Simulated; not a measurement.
# TmO4: from a guess to a relaxed structure, part 2 of 4

The task: take a trial cell of TmO4 to zero force and stress.

DFT PBE, scalar-relativistic, plane waves, PAW; 4f electrons in the core of a trivalent norm-conserving potential. Earlier steps stand in the parts before.

## Step 3: Rough relaxation on the coarse mesh

The input, input.yaml:

```yaml
crystal:
  lattice:
    - [3.90284534, 0.0, 0.0]
    - [0.0, 3.90284534, 0.0]
    - [0.0, 0.0, 3.90284534]
  atoms:
    - { symbol: Tm, position: [0.0, 0.0, 0.0] }
    - { symbol: O, position: [0.5, 0.0, 0.0] }
    - { symbol: O, position: [0.0, 0.5, 0.0] }
    - { symbol: O, position: [0.0, 0.0, 0.5] }
    - { symbol: O, position: [0.5, 0.5, 0.5] }
basis:
  ecutwfc: 690
kpoints:
  mp_grid: { grid: [4, 4, 4] }
hamiltonian:
  xc: pbe
  pseudopotentials:
    kind: paw
    paw: { Tm: "pseudopotentials/pbe/nc/lanthanide_3plus/Tm.nc.paw" }
scf:
  occupations: { method: gaussian, width: 0.1 }
  lower_state_search: "off"
output:
  forces: true
  stress: true
  eigenvalues: true
relax:
  adjacent_minimum: "off"
  f_tol: 0.04
  max_steps: 70
  cell: { stress_tol: 0.4 }
```

The run is started by

```bash
> dft run input.yaml --threads 1 --pin off --max-ram 2560MiB --backend cpu --events-out ev --progress --plain --runs-dir out
```

Log:

```text
Warning: RAYON_NUM_THREADS=1 ignored (pool sized by the plan → 1); use --threads N
Tm: read from a norm-conserving record beside PAW files; such a site has no one-centre terms, and under a hybrid no exact exchange with its core (scaled_semilocal), whatever hamiltonian.pseudopotentials.frozen_core_exchange says
Engine: dft, x86_64-unknown-linux-gnu
Pseudopotentials: kind: paw
Pseudopotential: Tm, nc, valence charge 11, recommended cutoff 680.284656 eV (normal), <dir>
Pseudopotential: O, paw, valence charge 6, recommended cutoff 420 eV (normal), O.paw
Functional definition: PBE
  parameter kappa = 0.804
  parameter beta = 0.06672455060314922
  exchange = pbe_x(kappa = kappa, mu = beta*pi^2/3)
  correlation = pbe_c(beta = beta)
Crystal: 5 atoms, lattice volume = 59.449 Å³
Basis set: ecut = 690 eV, 2469 PW (Γ), exchange–correlation on 72×72×72 points (8 copies of the dense FFT grid, shifted against one another)
Bands: 23, of which v1, the nominal top of the filled ones, is band 18 counted from 1 (17 counted from 0)
Symmetry: 48 space group operations
Space group: Pm-3m (ITA 221), of the structure as read, at distance tolerance 3.9e-5 Å
k-points: 10 of 64
Non-local potential: Tm, projectors of the file, l = 0: 2, l = 1: 2, l = 2: 2, l = 3: 1
Non-local potential: O, projectors of the file, l = 0: 2, l = 1: 2, l = 2: 1
PAW form: soft (Blöchl's): semilocal exchange-correlation on the pseudo side does not see the compensation charge
PAW one-centre angular grid: O, 110 points (default); XC on 64 Gauss nodes
Initial density: superposition of atomic densities (chi_scale 0.1, normalization cell, long waves kept (reshape's long-wave potential 0.00 eV rms))
Initial wavefunctions: pseudopotential atomic-orbital guess
Functional: x = pbe(κ = 0.804, μ = 0.2195149727645171), c = pbe(β = 0.06672455060314922)
SCF iter   1: F=—  HF=-3519.598697 eV  |F-HF|=—  |Δ(HF+E_count)|=         —  Δρ=3.13e-1  dr2=9.40e1  ethr=3.10e-3  ⟨swp⟩=6.0  Hψ=1013  notcnv=0
preconditioner: auto → Kerker (q_TF=auto, 2.498 Å⁻¹)  [metal: Δε(μ)=0.075 eV  Ē_g=11.900 eV  σ=0.100 eV  W_gap=0.38  n_scr=18 (ndim 8)  ℏωp=25.0 eV  f_vac=0.000  D(μ)=7.58/eV (n_scr^D=92)]
SCF iter   2: F=—  HF=-3522.448841 eV  |F-HF|=—  |Δ(HF+E_count)|=    2.85e0  Δρ=3.71e-1  dr2=7.79e1  ethr=3.10e-3  ⟨swp⟩=3.5  Hψ=712  notcnv=0
preconditioner: auto → Resta (q_TF=auto, 2.498 Å⁻¹)  ε∞=4.3  [insulator: Δε(μ)=0.178 eV  Ē_g=15.252 eV  σ=0.100 eV  W_gap=0.78  n_scr=18 (ndim 8)  ℏωp=27.7 eV  f_vac=0.000  D(μ)=1.12/eV (n_scr^D=6)  ε∞_Penn≈4.3]
SCF iter   3: F=—  HF=-3509.133654 eV  |F-HF|=—  |Δ(HF+E_count)|=    1.33e1  Δρ=2.20e-1  dr2=3.26e1  ethr=3.10e-3  ⟨swp⟩=3.0  Hψ=508  notcnv=0  defer=10
SCF iter   4: F=—  HF=-3515.012759 eV  |F-HF|=—  |Δ(HF+E_count)|=    5.88e0  Δρ=3.07e-1  dr2=8.46e1  ethr=3.10e-3  ⟨swp⟩=3.2  Hψ=543  notcnv=0  defer=6  recentre
SCF iter   5: F=—  HF=-3506.806711 eV  |F-HF|=—  |Δ(HF+E_count)|=    8.21e0  Δρ=8.06e-2  dr2=4.74e0  ethr=3.10e-3  ⟨swp⟩=3.0  Hψ=501  notcnv=0
SCF iter   6: F=—  HF=-3506.923823 eV  |F-HF|=—  |Δ(HF+E_count)|=   1.17e-1  Δρ=1.12e-1  dr2=1.12e1  ethr=3.10e-3  ⟨swp⟩=1.1  Hψ=279  notcnv=0  recentre
SCF iter   7: F=—  HF=-3506.589679 eV  |F-HF|=—  |Δ(HF+E_count)|=   3.34e-1  Δρ=1.74e-2  dr2=5.53e-2  ethr=3.10e-3  ⟨swp⟩=1.2  Hψ=273  notcnv=0
SCF iter   8: F=—  HF=-3506.595193 eV  |F-HF|=—  |Δ(HF+E_count)|=   5.51e-3  Δρ=2.15e-2  dr2=3.51e-1  ethr=1.58e-4  ⟨swp⟩=1.0  Hψ=278  notcnv=0
SCF iter   9: F=—  HF=-3506.578783 eV  |F-HF|=—  |Δ(HF+E_count)|=   1.64e-2  Δρ=1.03e-2  dr2=8.46e-2  ethr=1.58e-4  ⟨swp⟩=1.0  Hψ=230  notcnv=0
SCF iter  10: F=—  HF=-3506.573814 eV  |F-HF|=—  |Δ(HF+E_count)|=   4.97e-3  Δρ=2.96e-3  dr2=4.86e-3  ethr=1.58e-4  ⟨swp⟩=1.0  Hψ=246  notcnv=0
SCF iter  11: F=—  HF=-3506.573325 eV  |F-HF|=—  |Δ(HF+E_count)|=   4.89e-4  Δρ=1.83e-3  dr2=2.38e-3  ethr=1.39e-5  ⟨swp⟩=1.0  Hψ=230  notcnv=0
SCF iter  12: F=—  HF=-3506.573048 eV  |F-HF|=—  |Δ(HF+E_count)|=   2.77e-4  Δρ=2.34e-4  dr2=4.27e-5  ethr=6.79e-6  ⟨swp⟩=1.0  Hψ=230  notcnv=0
SCF iter  13: F=—  HF=-3506.573125 eV  |F-HF|=—  |Δ(HF+E_count)|=   7.72e-5  Δρ=2.57e-5  dr2=1.87e-7  ethr=1.22e-7  ⟨swp⟩=1.9  Hψ=354  notcnv=0
SCF iter  14: F=—  HF=-3506.573125 eV  |F-HF|=—  |Δ(HF+E_count)|=   5.98e-8  Δρ=1.99e-5  dr2=3.04e-7  ethr=2.86e-10  ⟨swp⟩=5.4  Hψ=960  notcnv=0
SCF iter  15: F=-3506.573125 eV  HF=-3506.573125 eV  |F-HF|=8.64e-12  |Δ(HF+E_count)|=   1.28e-8  Δρ=1.41e-6  dr2=6.33e-10  ethr=2.86e-10  ⟨swp⟩=2.9  Hψ=706  notcnv=0
SCF 1 converged in 15 iterations: F = -3506.573125 eV  dr2 = 6.33e-10
relax step   1: F+E_penalty+E_count = -3506.57312528 eV  Δ(F+E_penalty+E_count) = +0.000e0 eV  max|allowed force component| = 6.258e-29 eV/Å  Δτ_max = 0.0000 Å  P = +28.928 GPa  Ω = 59.449 Å³  (15 SCF iters, dr2 threshold 1.00e-7 eV, accepted)
Crystal: 5 atoms, lattice volume = 68.755 Å³
Basis set: ecut = 690 eV, 2801 PW (Γ), exchange–correlation on 72×72×72 points (8 copies of the dense FFT grid, shifted against one another)
Initial density: handed on by an earlier stage of this run
Initial wavefunctions: those handed on with the density
SCF iter   1: F=—  HF=-3508.446499 eV  |F-HF|=—  |Δ(HF+E_count)|=         —  Δρ=1.40e-1  dr2=1.98e1  ethr=3.10e-3  ⟨swp⟩=8.0  Hψ=1089  notcnv=0
preconditioner: auto → LDOS  [metal: Δε(μ)=0.018 eV  Ē_g=13.819 eV  σ=0.100 eV  W_gap=0.10  n_scr=18 (ndim 8)  ℏωp=25.7 eV  f_vac=0.044  D(μ)=6.64/eV (n_scr^D=80)  β→1.0]
SCF iter   2: F=—  HF=-3508.289140 eV  |F-HF|=—  |Δ(HF+E_count)|=   1.57e-1  Δρ=1.64e-1  dr2=2.75e1  ethr=3.10e-3  ⟨swp⟩=2.0  Hψ=353  notcnv=0
SCF iter   3: F=—  HF=-3507.717069 eV  |F-HF|=—  |Δ(HF+E_count)|=   5.72e-1  Δρ=7.56e-2  dr2=5.49e0  ethr=3.10e-3  ⟨swp⟩=1.5  Hψ=272  notcnv=0
SCF iter   4: F=—  HF=-3507.709106 eV  |F-HF|=—  |Δ(HF+E_count)|=   7.96e-3  Δρ=4.15e-2  dr2=8.24e-1  ethr=3.10e-3  ⟨swp⟩=1.5  Hψ=266  notcnv=0
SCF iter   5: F=—  HF=-3507.657393 eV  |F-HF|=—  |Δ(HF+E_count)|=   5.17e-2  Δρ=2.04e-2  dr2=3.87e-1  ethr=2.36e-3  ⟨swp⟩=1.0  Hψ=286  notcnv=0
SCF iter   6: F=—  HF=-3507.688358 eV  |F-HF|=—  |Δ(HF+E_count)|=   3.10e-2  Δρ=4.75e-2  dr2=1.72e0  ethr=1.10e-3  ⟨swp⟩=1.0  Hψ=230  notcnv=0  recentre
SCF iter   7: F=—  HF=-3507.648209 eV  |F-HF|=—  |Δ(HF+E_count)|=   4.01e-2  Δρ=2.88e-3  dr2=5.38e-3  ethr=1.10e-3  ⟨swp⟩=1.0  Hψ=262  notcnv=0
SCF iter   8: F=—  HF=-3507.648045 eV  |F-HF|=—  |Δ(HF+E_count)|=   1.64e-4  Δρ=8.14e-4  dr2=7.24e-4  ethr=1.54e-5  ⟨swp⟩=1.0  Hψ=254  notcnv=0
SCF iter   9: F=—  HF=-3507.648031 eV  |F-HF|=—  |Δ(HF+E_count)|=   1.44e-5  Δρ=2.25e-4  dr2=4.18e-5  ethr=2.07e-6  ⟨swp⟩=1.0  Hψ=230  notcnv=0
SCF iter  10: F=—  HF=-3507.648359 eV  |F-HF|=—  |Δ(HF+E_count)|=   3.29e-4  Δρ=1.25e-4  dr2=1.17e-5  ethr=1.20e-7  ⟨swp⟩=1.0  Hψ=230  notcnv=0
SCF iter  11: F=-3507.648359 eV  HF=-3507.648359 eV  |F-HF|=8.78e-10  |Δ(HF+E_count)|=   2.16e-7  Δρ=3.94e-6  dr2=5.13e-9  ethr=1.43e-9  ⟨swp⟩=3.7  Hψ=851  notcnv=0
SCF 2 converged in 11 iterations: F = -3507.648359 eV  dr2 = 5.13e-9
relax step   2: F+E_penalty+E_count = -3507.64835909 eV  Δ(F+E_penalty+E_count) = -1.075e0 eV  max|allowed force component| = 3.558e-30 eV/Å  Δτ_max = 0.0000 Å  P = +11.490 GPa  Ω = 68.755 Å³  energy of the carried Pulay correction = -9.153e-3 eV  (11 SCF iters, dr2 threshold 5.00e-7 eV, accepted)
Crystal: 5 atoms, lattice volume = 76.634 Å³
Basis set: ecut = 690 eV, 3119 PW (Γ), exchange–correlation on 72×72×72 points (8 copies of the dense FFT grid, shifted against one another)
SCF iter   1: F=—  HF=-3508.541535 eV  |F-HF|=—  |Δ(HF+E_count)|=         —  Δρ=1.24e-1  dr2=1.82e1  ethr=3.10e-3  ⟨swp⟩=7.3  Hψ=1023  notcnv=0
preconditioner: auto → LDOS  [metal: Δε(μ)=0.038 eV  Ē_g=13.375 eV  σ=0.100 eV  W_gap=0.21  n_scr=18 (ndim 8)  ℏωp=24.4 eV  f_vac=0.049  D(μ)=10.70/eV (n_scr^D=170)  β→1.0]
SCF iter   2: F=—  HF=-3508.375096 eV  |F-HF|=—  |Δ(HF+E_count)|=   1.66e-1  Δρ=1.34e-1  dr2=2.16e1  ethr=3.10e-3  ⟨swp⟩=1.5  Hψ=325  notcnv=0  defer=2
SCF iter   3: F=—  HF=-3508.008725 eV  |F-HF|=—  |Δ(HF+E_count)|=   3.66e-1  Δρ=3.47e-2  dr2=1.49e0  ethr=3.10e-3  ⟨swp⟩=1.3  Hψ=244  notcnv=0
SCF iter   4: F=—  HF=-3507.984720 eV  |F-HF|=—  |Δ(HF+E_count)|=   2.40e-2  Δρ=4.04e-3  dr2=5.04e-3  ethr=3.10e-3  ⟨swp⟩=1.0  Hψ=270  notcnv=0
SCF iter   5: F=—  HF=-3507.985035 eV  |F-HF|=—  |Δ(HF+E_count)|=   3.14e-4  Δρ=5.72e-3  dr2=3.87e-2  ethr=1.44e-5  ⟨swp⟩=2.1  Hψ=360  notcnv=0
SCF iter   6: F=—  HF=-3507.985062 eV  |F-HF|=—  |Δ(HF+E_count)|=   2.73e-5  Δρ=6.64e-3  dr2=5.31e-2  ethr=1.44e-5  ⟨swp⟩=1.0  Hψ=230  notcnv=0
SCF iter   7: F=—  HF=-3507.984363 eV  |F-HF|=—  |Δ(HF+E_count)|=   6.99e-4  Δρ=2.55e-3  dr2=7.90e-3  ethr=1.44e-5  ⟨swp⟩=1.0  Hψ=246  notcnv=0
SCF iter   8: F=—  HF=-3507.984249 eV  |F-HF|=—  |Δ(HF+E_count)|=   1.14e-4  Δρ=6.92e-4  dr2=6.07e-4  ethr=1.44e-5  ⟨swp⟩=1.0  Hψ=230  notcnv=0
SCF iter   9: F=—  HF=-3507.984241 eV  |F-HF|=—  |Δ(HF+E_count)|=   8.55e-6  Δρ=2.50e-4  dr2=7.78e-5  ethr=1.73e-6  ⟨swp⟩=1.0  Hψ=230  notcnv=0
SCF iter  10: F=—  HF=-3507.984893 eV  |F-HF|=—  |Δ(HF+E_count)|=   6.53e-4  Δρ=1.61e-5  dr2=3.37e-7  ethr=1.43e-9  ⟨swp⟩=3.8  Hψ=882  notcnv=0
SCF iter  11: F=-3507.984893 eV  HF=-3507.984893 eV  |F-HF|=5.13e-9  |Δ(HF+E_count)|=   3.22e-9  Δρ=4.55e-6  dr2=8.58e-9  ethr=9.63e-10  ⟨swp⟩=2.0  Hψ=670  notcnv=0
SCF 3 converged in 11 iterations: F = -3507.984893 eV  dr2 = 8.58e-9
relax step   3: F+E_penalty+E_count = -3507.98489343 eV  Δ(F+E_penalty+E_count) = -3.365e-1 eV  max|allowed force component| = 2.595e-29 eV/Å  Δτ_max = 0.0000 Å  P = +2.809 GPa  Ω = 76.634 Å³  energy of the carried Pulay correction = -1.593e-2 eV  (11 SCF iters, dr2 threshold 5.00e-7 eV, accepted)
[... 12 lines left out ...]
relax step   4: F+E_penalty+E_count = -3508.00844281 eV  Δ(F+E_penalty+E_count) = -2.355e-2 eV  max|allowed force component| = 7.302e-29 eV/Å  Δτ_max = 0.0000 Å  P = +0.047 GPa  Ω = 79.582 Å³  energy of the carried Pulay correction = -1.827e-2 eV  (8 SCF iters, dr2 threshold 5.00e-7 eV, accepted)
[... 11 lines left out ...]
relax step   5: F+E_penalty+E_count = -3508.08035356 eV  Δ(F+E_penalty+E_count) = -7.191e-2 eV  max|allowed force component| = 1.654e-29 eV/Å  Δτ_max = 0.0000 Å  P = +1.016 GPa  Ω = 79.582 Å³  stress off target by 1.02e0 GPa  SCF on the basis re-selected at this cell (its energy is not comparable with the rows above)  (6 SCF iters)
[... 13 lines left out ...]
relax step   6: F+E_penalty+E_count = -3508.08331328 eV  Δ(F+E_penalty+E_count) = -2.960e-3 eV  max|allowed force component| = 2.787e-29 eV/Å  Δτ_max = 0.0000 Å  P = +0.088 GPa  Ω = 80.714 Å³  energy of the carried Pulay correction = -9.207e-4 eV  (7 SCF iters, dr2 threshold 5.00e-7 eV, accepted)
iter 1 solved again at ethr=1.01e-6 eV; its pass at ethr=3.10e-3 eV (dr2=3.52e-4 eV) is discarded
SCF iter   1: F=—  HF=-3508.084287 eV  |F-HF|=—  |Δ(HF+E_count)|=         —  Δρ=6.75e-5  dr2=1.52e-7  ethr=1.01e-6  ⟨swp⟩=3.0  Hψ=1447  notcnv=0
eigensolver tolerance schedule: the retry pair's looser diagonalisation over-reported the residual by 2308.75 of it (diagonalisation noise at 2.98 of the residual, at the tolerance the schedule requests for it); recorded, not acted on — ethr = c·dr2/N_el stays at c = 1.0e-1
preconditioner: auto → LDOS  [metal: Δε(μ)=0.028 eV  Ē_g=13.161 eV  σ=0.100 eV  W_gap=0.16  n_scr=18 (ndim 8)  ℏωp=23.7 eV  f_vac=0.044  D(μ)=18.15/eV (n_scr^D=364)  β→1.0]
SCF iter   2: F=—  HF=-3508.084304 eV  |F-HF|=—  |Δ(HF+E_count)|=   1.71e-5  Δρ=1.64e-5  dr2=6.76e-8  ethr=4.35e-10  ⟨swp⟩=3.0  Hψ=437  notcnv=0
SCF iter   3: F=—  HF=-3508.084304 eV  |F-HF|=—  |Δ(HF+E_count)|=   3.72e-8  Δρ=1.02e-5  dr2=6.13e-8  ethr=1.93e-10  ⟨swp⟩=1.0  Hψ=230  notcnv=0
SCF iter   4: F=—  HF=-3508.084304 eV  |F-HF|=—  |Δ(HF+E_count)|=   2.67e-8  Δρ=6.81e-6  dr2=2.31e-8  ethr=1.75e-10  ⟨swp⟩=1.0  Hψ=230  notcnv=0
SCF iter   5: F=-3508.084304 eV  HF=-3508.084304 eV  |F-HF|=1.48e-10  |Δ(HF+E_count)|=   4.87e-9  Δρ=1.40e-6  dr2=1.03e-9  ethr=9.14e-12  ⟨swp⟩=3.0  Hψ=750  notcnv=0
SCF 7 converged in 5 iterations: F = -3508.084304 eV  dr2 = 1.03e-9
relax step   7: F+E_penalty+E_count = -3508.08430372 eV  Δ(F+E_penalty+E_count) = -9.904e-4 eV  max|allowed force component| = 1.554e-29 eV/Å  Δτ_max = 0.0000 Å  P = +0.090 GPa  Ω = 80.714 Å³  stress off target by 9.02e-2 GPa  SCF on the basis re-selected at this cell (its energy is not comparable with the rows above)  (5 SCF iters)
basis re-selected at this cell: Δ(F+E_penalty+E_count) = -9.904e-4 eV, ΔP = +0.003 GPa vs the last step (what re-selecting the basis moved, of the pressure what is left beyond the Pulay correction that the steps carried, after the strain that the cell walked since its last selection, with what the two solves' SCF thresholds leave and, on support functions, any second-order correction that the steps lacked; it is no measure of the basis error at this ecutwfc). This SCF's stress stands 9.02e-2 GPa from its target on what of the cell is left free (relax.cell.stress_tol is 4.00e-1 GPa) and its largest allowed force component is 1.55e-29 eV/Å (relax.f_tol is 4.00e-2 eV/Å): within both
SCF converged after 5 iterations
Free energy (F): -3508.084304 eV
Harris-Foulkes:  -3508.084304 eV  (|F-HF|=1.48e-10)
Internal energy: -3507.993571 eV  (E = F + TS)
E sigma→0 (E₀):  -3508.038938 eV
Entropy (-TS):   -0.090732 eV (-18.146 meV/atom)
Fermi energy:    1.485079 eV
--- Per-component energies (eV) ---
  E_band       = -314.419041
  E_kinetic    = 989.205713
  E_local      = -2297.180941  (includes V_loc(G=0)·N_el)
  E_nonlocal   = 178.865960
  E_hartree    = 762.923777
  E_xc         = -603.074734
  E_vxc        = -574.572102  (∫ρ·V_xc dr)
  E_paw        = -627.219163  (= ΣΔE_a)
  E_vpaw       = -136.586034  (= ΣTr[D̂ρ^β])
  E_aug_tail   = 0.001060  (compensation charges beyond the density's cutoff)
  E_ewald      = -1911.515244
  E_smearing   = -0.090732  (= −TS)
  E_closure    = -0.000000  (closes the sum)
  Σ components = -3508.084304   (vs F -3508.084304, Δ=0.00e0)
--- Forces (eV/Å), atoms counted from 1 ---
  atom   1  Tm     0.00000000     0.00000000    -0.00000000
  atom   2  O      0.00000000     0.00000000    -0.00000000
  atom   3  O      0.00000000     0.00000000     0.00000000
  atom   4  O      0.00000000     0.00000000     0.00000000
  atom   5  O     -0.00000000    -0.00000000     0.00000000
  max |Σ_I F_I| component: 1.58e-29 eV/Å
--- Stress (GPa, compression-positive) ---
        0.090207      -0.000000       0.000000
       -0.000000       0.090207      -0.000000
        0.000000      -0.000000       0.090207
  P = ⅓ Tr σ = 0.0902 GPa (0.902 kbar)
--- Band table (eV; the first three rows and the last of 10) ---
  k-point 0: bands = ["-46.6203", "-19.7157", "-19.7157", "-19.7157", "-14.6428", "-14.1880", "-14.1880", "-13.7065", "0.1217", "0.1217", "0.1217", "1.1897", "1.1897", "1.1897", "1.4058", "1.4058", "1.4058", "1.8147", "1.8147", "1.8147", "9.0300", "9.0300", "9.0300"]
  k-point 1: bands = ["-46.6195", "-19.9434", "-19.7125", "-19.7125", "-14.4894", "-14.1846", "-13.8855", "-13.5822", "-0.1248", "0.1790", "0.1790", "0.5811", "1.0106", "1.0106", "1.1203", "1.4005", "1.4005", "1.4340", "1.6955", "1.6955", "9.0900", "9.7254", "9.7254"]
  k-point 2: bands = ["-46.6188", "-20.1431", "-19.7093", "-19.7093", "-14.3907", "-14.1812", "-13.9003", "-13.0695", "-1.0859", "0.2329", "0.2329", "0.7016", "0.8431", "0.8431", "0.9680", "1.0526", "1.4763", "1.4763", "1.5087", "1.5087", "9.1523", "10.4755", "10.4755"]
  k-point 9: bands = ["-46.6159", "-20.1269", "-20.1269", "-20.1269", "-13.8505", "-13.0975", "-13.0975", "-13.0975", "-1.1772", "-0.9797", "-0.9797", "-0.9308", "-0.9308", "-0.9308", "1.5809", "1.5809", "1.5809", "1.7658", "1.7658", "1.7658", "11.7280", "11.7280", "11.7280"]
--- Relaxed structure (5 steps of the walk, 5 accepted, 2 SCFs on fresh bases) ---
  F+E_penalty+E_count = -3508.08430372 eV   max|allowed force component| = 1.554e-29 eV/Å   (the final SCF, on the basis selected at the relaxed cell)
  cell:  # Å, volume = 80.7145 Å³
    - [4.32165913146367, -2.664203089735676e-33, 0.0]
    - [-2.664203089735676e-33, 4.32165913146367, -6.419766481290786e-35]
    - [-2.567906592516314e-34, -6.419766481290786e-35, 4.32165913146367]
  atoms:
    - { symbol: Tm, position: [-1.184323605951747e-34, -5.790026517970796e-34, 5.263660470882616e-35] }
    - { symbol: O, position: [0.49999999999999994, 6.053209541518421e-34, -7.895490706324301e-35] }
    - { symbol: O, position: [-6.283494687119624e-34, 0.49999999999999994, -7.895490706327293e-35] }
    - { symbol: O, position: [-1.1547155158002232e-33, -3.1581962825284415e-34, 0.49999999999999994] }
    - { symbol: O, position: [0.49999999999999994, 0.49999999999999994, 0.49999999999999994] }
```

Wall time 25 s (1 thread of Intel Xeon at 2.70GHz, shared host); peak memory 0.38 GiB.

Step by step:

| step | energy from step 1 (eV/cell) | largest force component (eV/Å) | pressure (GPa) | volume (Å³) |
| --- | --- | --- | --- | --- |
| 1 | 0.0000 | 0.0000 | 28.93 | 59.45 |
| 2 | -1.0752 | 0.0000 | 11.49 | 68.75 |
| 3 | -1.4118 | 0.0000 | 2.81 | 76.63 |
| 4 | -1.4353 | 0.0000 | 0.05 | 79.58 |
| 5 | -1.5072 | 0.0000 | 1.02 | 79.58 |
| 6 | -1.5102 | 0.0000 | 0.09 | 80.71 |
| 7 | -1.5112 | 0.0000 | 0.09 | 80.71 |

Step 1 is the start. Steps 5, 7 each repeat the geometry before them on a plane-wave basis chosen anew, so the energy can jump there without any move.

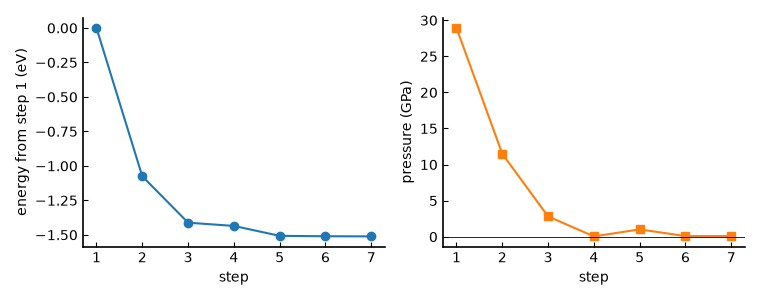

Energy and pressure along the relaxation.

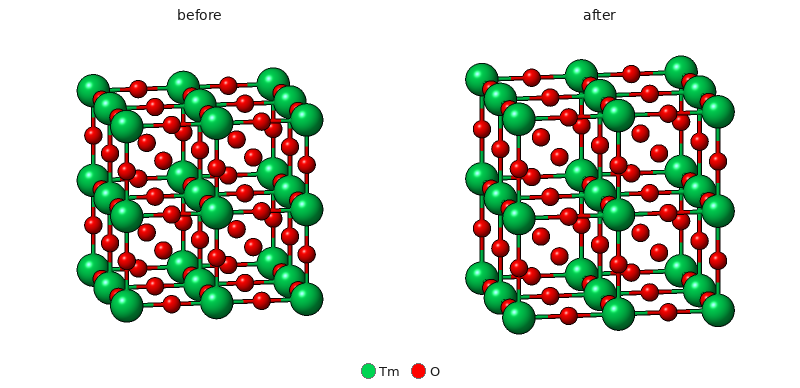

Before and after, at one scale.

|  | before | after | change |
| --- | --- | --- | --- |
| a (Å) | 3.903 | 4.322 | +10.7 % |
| b (Å) | 3.903 | 4.322 | +10.7 % |
| c (Å) | 3.903 | 4.322 | +10.7 % |
| volume (Å³/atom) | 11.89 | 16.14 | +35.8 % |
| shortest distance (Å) | 1.951 | 2.161 | +10.7 % |
| space group (0.01 Å) | Pm-3m | Pm-3m | same |

Forces and stress were held to the start's 48 operations: a distortion of lower symmetry was not tested.

[end of part 2 of 4]
